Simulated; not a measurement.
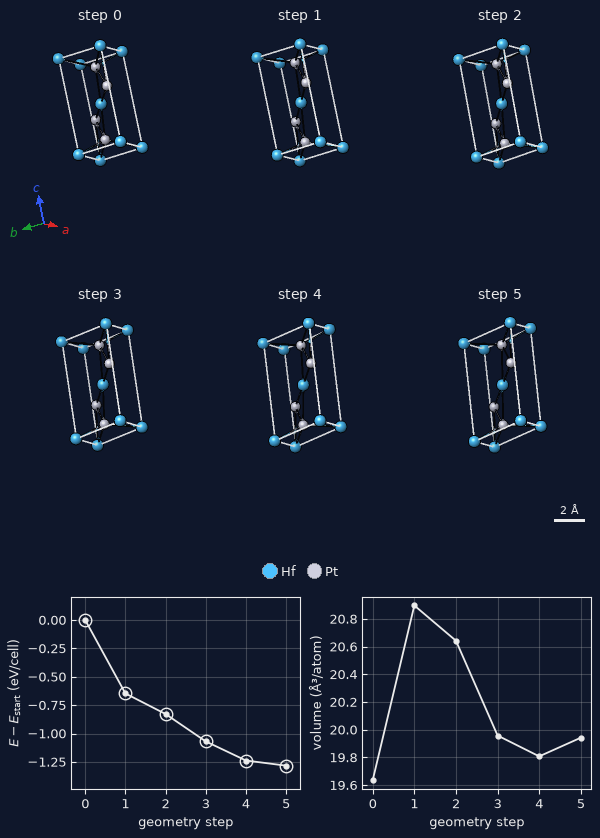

Frames of a relaxation of a crystal of HfPt2 (built on the fluorite_225 type) (coarse preliminary run), marked on the history of the run. The picture is a ball-and-stick view of the cell of the calculation, reduced to other axes, seen from a free direction. Lengths and directions refer to the drawn axes.

Computed with an electronic-structure code, DFT PBE, scalar-relativistic, plane waves, PAW.

The input:
```yaml
crystal:
  lattice:
    - [0.0093548867, 3.0987279274, 3.0918328179]
    - [3.1358253331, 3.1044501555, 0.0036326585]
    - [-3.0483507179, 6.1177930372, -3.0215248871]
  atoms:
    - { symbol: Hf, position: [-0.0023399022, -0.0044275574, 0.9984161338] }
    - { symbol: Hf, position: [0.5040552099, 0.4983422197, 0.5063031046] }
    - { symbol: Pt, position: [0.3786614031, 0.3741098966, 0.8576776543] }
    - { symbol: Pt, position: [0.837089149, 0.8939531691, 0.3944415121] }
    - { symbol: Pt, position: [0.1341247043, 0.1350741088, 0.6011063991] }
    - { symbol: Pt, position: [0.6484094359, 0.6029481632, 0.1420551962] }
basis:
  ecutwfc: 420
kpoints:
  mp_grid: { grid: [6, 6, 6] }
hamiltonian:
  xc: pbe
scf:
  occupations: { method: gaussian, width: 0.1 }
output:
  forces: true
  stress: true
  eigenvalues: true
relax:
  adjacent_minimum: "off"
  f_tol: 0.015
  max_steps: 120
  cell: { stress_tol: 0.15 }
```

Launched with:
```bash
dft run input.yaml --threads 1 --pin off --max-ram 2560MiB --backend cpu --events-out ev --progress --plain --runs-dir out
```

Question: Describe the path.

Answer: The run was cut off at its time limit before the relaxation converged, so the last structure is only a point on the way. The atom that moves furthest relative to the cell is Pt6 (0.18 Å roughly along [−1 −1 1]). Largest moves by element: Pt 0.18 Å, Hf 0.05 Å. Cell: a 4.377 → 4.052 Å (−7.4 %), b 4.395 → 4.651 Å (+5.8 %), c 7.472 → 7.321 Å (−2.0 %), α 73.5° → 85.9°, β 73.0° → 74.4°, γ 60.4° → 64.4°. Volume +1.6 %. Among the contacts that change: Pt4–Pt6 2.997 → 3.693 Å, Pt4–Pt5 3.026 → 3.672 Å, Pt3–Pt5 3.166 → 3.705 Å, Pt4–Pt6 (another image) 3.273 → 2.838 Å. Within 0.06 Å the space group is P1 at the start and Fmmm at the end; at a tighter tolerance small leftover displacements or strains of the cell lower it. After 5 geometry steps the energy has fallen by 1.283 eV per cell of the calculation. The largest force component goes from 1.9 to 0.0096 eV/Å. The pressure goes from 8.97 to −0.36 GPa. From step 0 to 1: Pt6 moves most (0.20 Å), volume +6.4 %, energy −0.647 eV per cell of the calculation. From step 1 to 2: Pt6 moves most (0.02 Å), volume −1.2 %, energy −0.181 eV per cell of the calculation. From step 2 to 3: Pt atoms move most (0.04 Å), volume −3.3 %, energy −0.241 eV per cell of the calculation. From step 3 to 4: Pt5 moves most (0.03 Å), volume −0.8 %, energy −0.168 eV per cell of the calculation. From step 4 to 5: Hf2 moves most (0.04 Å), volume +0.7 %, energy −45.5 meV per cell of the calculation.

| step | E − E(0), meV/atom | largest force component, eV/Å | pressure, GPa | volume, Å³/atom |
| --- | --- | --- | --- | --- |
| 0 | 0.00 | 1.9293 | 8.97 | 19.635 |
| 1 | -107.81 | 0.4170 | -2.95 | 20.897 |
| 2 | -138.01 | 0.2137 | -2.15 | 20.642 |
| 3 | -178.22 | 0.3639 | 1.66 | 19.958 |
| 4 | -206.29 | 0.1071 | 1.55 | 19.808 |
| 5 | -213.88 | 0.0096 | -0.36 | 19.942 |

Time and hardware: the PBE cell relaxation behind this (6 atoms in its input) was stopped at its time limit after 6.4 min of wall time on one thread of Intel Xeon 6975P-C (Granite Rapids), with a peak memory of 0.92 GiB. The host was shared, and the program was a development build.
